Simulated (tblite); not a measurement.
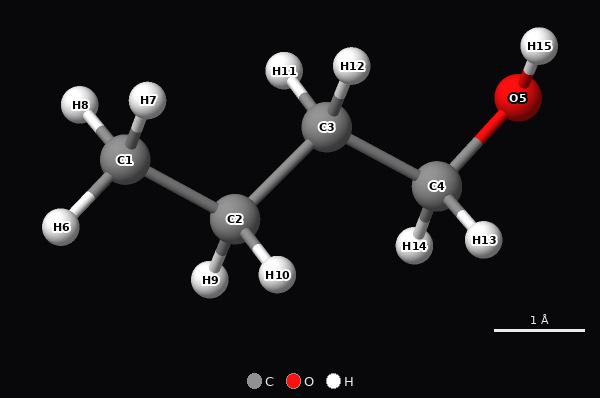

**Figure 1.** The input geometry (ball-and-stick view, seen at a tilt; atoms are numbered from 1 in the order of the input).

**C4H10O: geometry relaxation**

System: C4H10O, SMILES CCCCO.
Method: GFN2-xTB geometry optimisation, gas phase (tblite 0.8.0).

**The input**
```
{"job": {"xc": "GFN2-xTB", "basis": "xTB", "kind": "relax"}, "charge": 0, "multiplicity": 1}
C     -2.126300    -0.082100    -0.043400
C     -0.737600    -0.609100    -0.296900
C      0.339900     0.414300     0.082100
C      1.735900    -0.106900    -0.173800
O      2.692900     0.879300     0.177800
H     -2.885500    -0.834800    -0.314000
H     -2.277200     0.182300     1.007800
H     -2.318300     0.819800    -0.640400
H     -0.628500    -0.895900    -1.341500
H     -0.591000    -1.525900     0.308900
H      0.182100     1.335300    -0.504000
H      0.225000     0.706500     1.133100
H      1.931100    -1.004100     0.448800
H      1.881500    -0.376100    -1.221400
H      2.571600     1.105300     1.113100
```

The first line tells a small driver script what to run in tblite; the rest is the geometry in Å.

Run as:
```bash
OMP_NUM_THREADS=1 python <driver script> task.json out
```

**What the program printed**
```
step      E/eV     max force
  0    -482.20935    0.901
  1    -482.24067    0.356
  2    -482.24659    0.307
  3    -482.25360    0.138
  4    -482.25555    0.142
  5    -482.25788    0.140
  6    -482.25919    0.118
  7    -482.26028    0.077
  8    -482.26090    0.059
  9    -482.26128    0.050
 10    -482.26151    0.050
 11    -482.26168    0.034
 12    -482.26168    0.034
 13    -482.26174    0.024
 14    -482.26182    0.015
 15    -482.26184    0.014
 16    -482.26189    0.014
 17    -482.26191    0.012
 18    -482.26194    0.013
 19    -482.26197    0.013
 20    -482.26201    0.014
 21    -482.26204    0.015
 22    -482.26208    0.015
 23    -482.26212    0.016
 24    -482.26216    0.012
 25    -482.26218    0.010
 26    -482.26220    0.009
 27    -482.26221    0.010
 28    -482.26223    0.010
 29    -482.26224    0.010
 30    -482.26226    0.008
 31    -482.26227    0.008
 32    -482.26228    0.009
 33    -482.26229    0.006
 34    -482.26229    0.005
 35    -482.26230    0.005
 36    -482.26230    0.007
 37    -482.26231    0.007
 38    -482.26231    0.006
 39    -482.26232    0.006
 40    -482.26232    0.006
 41    -482.26232    0.006
 42    -482.26233    0.006
 43    -482.26233    0.005
 44    -482.26234    0.004
 45    -482.26234    0.004
 46    -482.26234    0.004
```

**Trajectory as extended XYZ (Å, eV, eV/Å), 12 frames, from step=0 to step=46**
```
15
Properties=species:S:1:pos:R:3:forces:R:3 step=0 energy=-482.20935
C    -2.1263   -0.0821   -0.0434   -0.8630   0.2110  -0.1070
C    -0.7376   -0.6091   -0.2969    0.4340  -0.4330   0.5310
C     0.3399    0.4143    0.0821   -0.7530   0.2230  -0.3280
C     1.7359   -0.1069   -0.1738    0.4590  -0.0180   0.7750
O     2.6929    0.8793    0.1778    0.1310  -0.0570  -0.1300
H    -2.8855   -0.8348   -0.3140    0.3030   0.3060   0.1040
H    -2.2772    0.1823    1.0078    0.1000  -0.0910  -0.1750
H    -2.3183    0.8198   -0.6404    0.0580  -0.2590   0.1380
H    -0.6285   -0.8959   -1.3415    0.0310   0.0600  -0.0830
H    -0.5910   -1.5259    0.3089    0.0120   0.3410  -0.2420
H     0.1821    1.3353   -0.5040    0.1010  -0.2650   0.0550
H     0.2250    0.7065    1.1331    0.0550  -0.1880  -0.0350
H     1.9311   -1.0041    0.4488   -0.1670   0.0430  -0.2500
H     1.8815   -0.3761   -1.2214    0.1040   0.2060   0.0520
H     2.5716    1.1053    1.1131   -0.0040  -0.0800  -0.3040
15
Properties=species:S:1:pos:R:3:forces:R:3 step=4 energy=-482.25555
C    -2.1431   -0.0788   -0.0445    0.0300  -0.0130  -0.0070
C    -0.7402   -0.6151   -0.2877    0.0720   0.0020  -0.0050
C     0.3218    0.4146    0.0781    0.0830   0.0230   0.0200
C     1.7430   -0.1003   -0.1503   -0.0360  -0.0540  -0.0240
O     2.7075    0.8746    0.1684    0.0070  -0.0720   0.0080
H    -2.8823   -0.8261   -0.3121   -0.0900  -0.0350  -0.0170
H    -2.2745    0.1782    1.0025   -0.0230   0.0120   0.0560
H    -2.3179    0.8127   -0.6397   -0.0200   0.0320  -0.0330
H    -0.6266   -0.8900   -1.3377   -0.0140   0.0080  -0.0270
H    -0.5859   -1.5186    0.3056    0.0010  -0.0190   0.0240
H     0.1847    1.3242   -0.5109   -0.0210  -0.0290  -0.0380
H     0.2232    0.6925    1.1309   -0.0740  -0.0190   0.0610
H     1.9187   -1.0118    0.4408   -0.0550  -0.0150   0.0190
H     1.8912   -0.3536   -1.2016    0.0450   0.0740  -0.0410
H     2.5760    1.1056    1.0945    0.0940   0.1060   0.0030
15
Properties=species:S:1:pos:R:3:forces:R:3 step=8 energy=-482.26090
C    -2.1444   -0.0806   -0.0447   -0.0010  -0.0050   0.0010
C    -0.7372   -0.6160   -0.2870   -0.0470  -0.0090  -0.0070
C     0.3238    0.4154    0.0819   -0.0310  -0.0200  -0.0090
C     1.7424   -0.1032   -0.1470    0.0090   0.0220   0.0010
O     2.7174    0.8616    0.1691    0.0540  -0.0070   0.0230
H    -2.8914   -0.8252   -0.3128    0.0290   0.0150   0.0100
H    -2.2774    0.1777    1.0047   -0.0080  -0.0050  -0.0300
H    -2.3203    0.8120   -0.6423    0.0060  -0.0230   0.0190
H    -0.6272   -0.8868   -1.3393    0.0050  -0.0080   0.0120
H    -0.5833   -1.5195    0.3080   -0.0060  -0.0020  -0.0160
H     0.1825    1.3171   -0.5180   -0.0030   0.0160   0.0380
H     0.2109    0.6858    1.1372   -0.0010   0.0250  -0.0300
H     1.9051   -1.0193    0.4413   -0.0060  -0.0070  -0.0210
H     1.9006   -0.3357   -1.2025   -0.0250  -0.0260   0.0020
H     2.5943    1.1245    1.0879    0.0250   0.0320   0.0080
15
Properties=species:S:1:pos:R:3:forces:R:3 step=12 energy=-482.26168
C    -2.1447   -0.0813   -0.0447    0.0030  -0.0010  -0.0020
C    -0.7392   -0.6170   -0.2875    0.0240   0.0040  -0.0010
C     0.3222    0.4145    0.0816    0.0210   0.0160  -0.0010
C     1.7432   -0.1022   -0.1466   -0.0070   0.0040   0.0110
O     2.7237    0.8580    0.1719    0.0070  -0.0140  -0.0050
H    -2.8908   -0.8245   -0.3122   -0.0110  -0.0240  -0.0070
H    -2.2790    0.1774    1.0030   -0.0030   0.0010   0.0170
H    -2.3203    0.8104   -0.6413   -0.0010   0.0150  -0.0110
H    -0.6272   -0.8875   -1.3392   -0.0050  -0.0090  -0.0050
H    -0.5840   -1.5204    0.3067   -0.0080  -0.0120  -0.0050
H     0.1814    1.3180   -0.5151   -0.0110   0.0160   0.0060
H     0.2084    0.6878    1.1355    0.0010   0.0060  -0.0030
H     1.9025   -1.0208    0.4392    0.0010   0.0010  -0.0150
H     1.8992   -0.3358   -1.2032   -0.0130  -0.0020   0.0310
H     2.6004    1.1315    1.0880    0.0020  -0.0010  -0.0110
15
Properties=species:S:1:pos:R:3:forces:R:3 step=16 energy=-482.26189
C    -2.1447   -0.0816   -0.0450    0.0020  -0.0030  -0.0010
C    -0.7381   -0.6165   -0.2876   -0.0040   0.0020   0.0000
C     0.3228    0.4163    0.0819   -0.0050  -0.0010   0.0040
C     1.7429   -0.1016   -0.1452   -0.0030  -0.0040  -0.0050
O     2.7257    0.8562    0.1714    0.0040  -0.0070   0.0010
H    -2.8904   -0.8265   -0.3127    0.0080   0.0020  -0.0010
H    -2.2793    0.1770    1.0034   -0.0010  -0.0040  -0.0070
H    -2.3203    0.8108   -0.6419   -0.0020  -0.0070   0.0020
H    -0.6275   -0.8885   -1.3394    0.0030   0.0050   0.0020
H    -0.5849   -1.5213    0.3056    0.0030   0.0060  -0.0020
H     0.1801    1.3206   -0.5139    0.0010   0.0000   0.0060
H     0.2086    0.6892    1.1356   -0.0030   0.0060   0.0060
H     1.9023   -1.0214    0.4381   -0.0070   0.0010   0.0080
H     1.8971   -0.3365   -1.2006   -0.0040  -0.0030  -0.0130
H     2.6011    1.1317    1.0866    0.0080   0.0060  -0.0010
15
Properties=species:S:1:pos:R:3:forces:R:3 step=20 energy=-482.26201
C    -2.1444   -0.0824   -0.0456   -0.0040   0.0000   0.0000
C    -0.7377   -0.6154   -0.2876    0.0090   0.0020   0.0030
C     0.3223    0.4179    0.0834    0.0080   0.0020   0.0010
C     1.7420   -0.1019   -0.1450   -0.0020   0.0000   0.0040
O     2.7287    0.8526    0.1709   -0.0060  -0.0010  -0.0080
H    -2.8881   -0.8283   -0.3137   -0.0080  -0.0090  -0.0050
H    -2.2800    0.1757    1.0023   -0.0020   0.0000   0.0080
H    -2.3210    0.8094   -0.6422   -0.0050   0.0050  -0.0060
H    -0.6266   -0.8876   -1.3392    0.0070   0.0120  -0.0030
H    -0.5845   -1.5206    0.3044    0.0080   0.0000   0.0090
H     0.1793    1.3228   -0.5113    0.0040  -0.0030  -0.0020
H     0.2078    0.6919    1.1371    0.0000  -0.0090   0.0000
H     1.8998   -1.0217    0.4392   -0.0090   0.0020   0.0000
H     1.8937   -0.3378   -1.2011   -0.0020   0.0030   0.0100
H     2.6043    1.1334    1.0847    0.0020  -0.0050  -0.0080
15
Properties=species:S:1:pos:R:3:forces:R:3 step=25 energy=-482.26218
C    -2.1451   -0.0840   -0.0468    0.0010  -0.0030  -0.0010
C    -0.7361   -0.6129   -0.2868   -0.0040   0.0040  -0.0010
C     0.3223    0.4210    0.0864   -0.0050   0.0030   0.0000
C     1.7399   -0.1025   -0.1434   -0.0010  -0.0010  -0.0010
O     2.7320    0.8474    0.1670   -0.0030   0.0060  -0.0020
H    -2.8859   -0.8329   -0.3167    0.0020   0.0040   0.0020
H    -2.2823    0.1731    1.0016   -0.0060  -0.0020  -0.0070
H    -2.3240    0.8075   -0.6440   -0.0010  -0.0060   0.0050
H    -0.6220   -0.8814   -1.3391    0.0020  -0.0020   0.0040
H    -0.5808   -1.5182    0.3051    0.0000   0.0050  -0.0070
H     0.1799    1.3257   -0.5084    0.0030   0.0060   0.0000
H     0.2067    0.6930    1.1403    0.0050   0.0000   0.0040
H     1.8928   -1.0224    0.4416    0.0080  -0.0010   0.0020
H     1.8879   -0.3396   -1.1994    0.0000  -0.0100  -0.0010
H     2.6102    1.1342    1.0790    0.0010  -0.0040   0.0020
15
Properties=species:S:1:pos:R:3:forces:R:3 step=29 energy=-482.26224
C    -2.1454   -0.0849   -0.0472   -0.0040   0.0030   0.0000
C    -0.7360   -0.6112   -0.2867    0.0030  -0.0010  -0.0010
C     0.3220    0.4226    0.0873    0.0070  -0.0030   0.0000
C     1.7390   -0.1028   -0.1431    0.0020   0.0000  -0.0010
O     2.7318    0.8472    0.1651   -0.0030   0.0010  -0.0020
H    -2.8853   -0.8341   -0.3173   -0.0030  -0.0070  -0.0040
H    -2.2846    0.1721    1.0005   -0.0010   0.0000   0.0070
H    -2.3252    0.8062   -0.6440   -0.0030   0.0070  -0.0060
H    -0.6203   -0.8799   -1.3386   -0.0030   0.0010  -0.0060
H    -0.5798   -1.5167    0.3041    0.0000  -0.0040   0.0040
H     0.1809    1.3279   -0.5073    0.0020  -0.0020   0.0080
H     0.2075    0.6931    1.1418    0.0010   0.0030  -0.0040
H     1.8927   -1.0223    0.4427    0.0030   0.0070   0.0030
H     1.8861   -0.3424   -1.1988   -0.0010  -0.0030   0.0000
H     2.6122    1.1332    1.0777    0.0020  -0.0030   0.0000
15
Properties=species:S:1:pos:R:3:forces:R:3 step=33 energy=-482.26229
C    -2.1465   -0.0852   -0.0477    0.0020  -0.0010  -0.0010
C    -0.7359   -0.6101   -0.2867   -0.0040  -0.0010   0.0010
C     0.3224    0.4232    0.0882   -0.0040  -0.0020   0.0000
C     1.7388   -0.1032   -0.1430    0.0010   0.0010   0.0020
O     2.7316    0.8475    0.1629    0.0040   0.0020  -0.0030
H    -2.8850   -0.8360   -0.3186    0.0040   0.0040  -0.0010
H    -2.2868    0.1710    1.0005    0.0010  -0.0010  -0.0050
H    -2.3271    0.8060   -0.6447   -0.0020  -0.0040   0.0030
H    -0.6193   -0.8780   -1.3390   -0.0050   0.0020   0.0020
H    -0.5789   -1.5159    0.3039   -0.0040   0.0000  -0.0010
H     0.1821    1.3294   -0.5049    0.0000  -0.0010  -0.0010
H     0.2084    0.6937    1.1427    0.0000  -0.0020   0.0010
H     1.8930   -1.0211    0.4447    0.0020   0.0000   0.0040
H     1.8843   -0.3453   -1.1984    0.0010   0.0020   0.0020
H     2.6145    1.1319    1.0764    0.0030  -0.0010  -0.0020
15
Properties=species:S:1:pos:R:3:forces:R:3 step=37 energy=-482.26231
C    -2.1468   -0.0853   -0.0481   -0.0010   0.0010   0.0010
C    -0.7362   -0.6097   -0.2866    0.0030   0.0010  -0.0010
C     0.3224    0.4231    0.0888    0.0030   0.0010   0.0010
C     1.7390   -0.1031   -0.1426   -0.0010  -0.0010   0.0000
O     2.7320    0.8481    0.1612   -0.0030  -0.0010   0.0000
H    -2.8843   -0.8365   -0.3197   -0.0040  -0.0030  -0.0010
H    -2.2877    0.1703    0.9998   -0.0010   0.0010   0.0050
H    -2.3284    0.8056   -0.6447    0.0010   0.0040  -0.0020
H    -0.6203   -0.8768   -1.3390    0.0010  -0.0010  -0.0020
H    -0.5798   -1.5158    0.3036   -0.0020  -0.0020  -0.0010
H     0.1826    1.3297   -0.5039   -0.0020  -0.0020  -0.0020
H     0.2087    0.6936    1.1433   -0.0020  -0.0030   0.0020
H     1.8941   -1.0202    0.4465    0.0010   0.0010   0.0000
H     1.8838   -0.3463   -1.1978    0.0010  -0.0010   0.0010
H     2.6164    1.1311    1.0753    0.0060   0.0040   0.0000
15
Properties=species:S:1:pos:R:3:forces:R:3 step=41 energy=-482.26232
C    -2.1473   -0.0853   -0.0483    0.0000   0.0000   0.0000
C    -0.7363   -0.6093   -0.2867   -0.0050  -0.0030  -0.0010
C     0.3225    0.4231    0.0896   -0.0050  -0.0040  -0.0010
C     1.7391   -0.1031   -0.1420    0.0010   0.0010   0.0010
O     2.7320    0.8487    0.1597    0.0030   0.0030  -0.0010
H    -2.8842   -0.8372   -0.3208    0.0010   0.0040   0.0030
H    -2.2886    0.1699    0.9999   -0.0010  -0.0010  -0.0030
H    -2.3291    0.8058   -0.6449    0.0020  -0.0010   0.0030
H    -0.6207   -0.8759   -1.3393    0.0030   0.0000   0.0010
H    -0.5808   -1.5159    0.3030    0.0020   0.0000  -0.0020
H     0.1826    1.3295   -0.5034    0.0000   0.0000   0.0030
H     0.2084    0.6926    1.1443   -0.0010   0.0000  -0.0020
H     1.8949   -1.0193    0.4480    0.0000  -0.0020   0.0000
H     1.8835   -0.3473   -1.1971   -0.0010  -0.0020   0.0010
H     2.6196    1.1316    1.0742    0.0020   0.0020   0.0000
15
Properties=species:S:1:pos:R:3:forces:R:3 step=46 energy=-482.26234
C    -2.1476   -0.0853   -0.0486    0.0000   0.0000   0.0000
C    -0.7368   -0.6095   -0.2871    0.0020   0.0000   0.0000
C     0.3222    0.4225    0.0901    0.0020   0.0020   0.0020
C     1.7392   -0.1030   -0.1413    0.0000  -0.0010   0.0000
O     2.7321    0.8498    0.1582   -0.0020  -0.0010  -0.0010
H    -2.8846   -0.8367   -0.3213   -0.0030   0.0000  -0.0020
H    -2.2896    0.1693    0.9995    0.0030   0.0000   0.0020
H    -2.3292    0.8062   -0.6445    0.0020   0.0020  -0.0010
H    -0.6204   -0.8754   -1.3397    0.0000  -0.0010  -0.0020
H    -0.5814   -1.5165    0.3020    0.0010  -0.0020   0.0000
H     0.1825    1.3293   -0.5022   -0.0010   0.0010   0.0000
H     0.2077    0.6917    1.1447   -0.0010   0.0000   0.0030
H     1.8958   -1.0186    0.4494    0.0000   0.0010   0.0020
H     1.8830   -0.3486   -1.1961   -0.0010   0.0000  -0.0010
H     2.6226    1.1326    1.0731   -0.0020   0.0000  -0.0020
```

**Results in brief**

```json
{"quantity": "outcome", "value": "converged"}
{"quantity": "total energy", "value": "−482.2623 eV"}
{"quantity": "hardware", "value": "1 CPU thread, shared host"}
{"quantity": "peak memory", "value": "0.18 GiB"}
```

Cost: the GFN2-xTB geometry optimisation behind this (15 atoms in its input) took 0.13 s of wall time on one thread of Arm Neoverse V2. The machine was shared with other jobs.
